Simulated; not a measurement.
# Electron bands of AsP

A single layer of AsP with a hexagonal cell, 1.3 Å from its lowest to its highest nuclei, with a = 3.424 Å in the plane. The plot shows bands computed with PBE (a plane-wave cutoff of 420 eV and 6 × 6 × 1 k-points). Dots are the computed points. Zero is the top of the valence band.

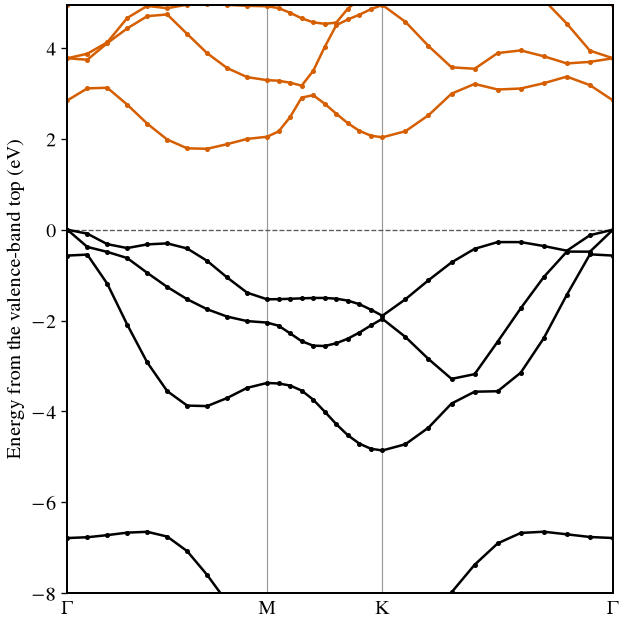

On the lines shown, the highest filled state is at Γ, the lowest empty one between M and Γ (about 30 % of the way from M). That makes an indirect gap of 1.78 eV. Vertical transitions start at 2.20 eV, between M and Γ (about 40 % of the way from M). The top valence bands (3 of them) reach down to −4.9 eV. PBE as a rule gives too small a gap, so the measured one is probably larger. The run leaves out spin–orbit coupling, which splits some of these bands by up to a few tenths of an eV.

```
point  highest filled (eV)  lowest empty (eV)  difference (eV)
    Γ                 0.00               2.85             2.85
    M                −1.53               2.05             3.58
    K                −1.89               2.03             3.93
```

Measured cost: 1.1 s on 8 threads of Arm Neoverse V2, shared host (SCF and bands, PBE, AsP, 2 atoms, k-mesh 6×6×1, cutoff 420 eV).
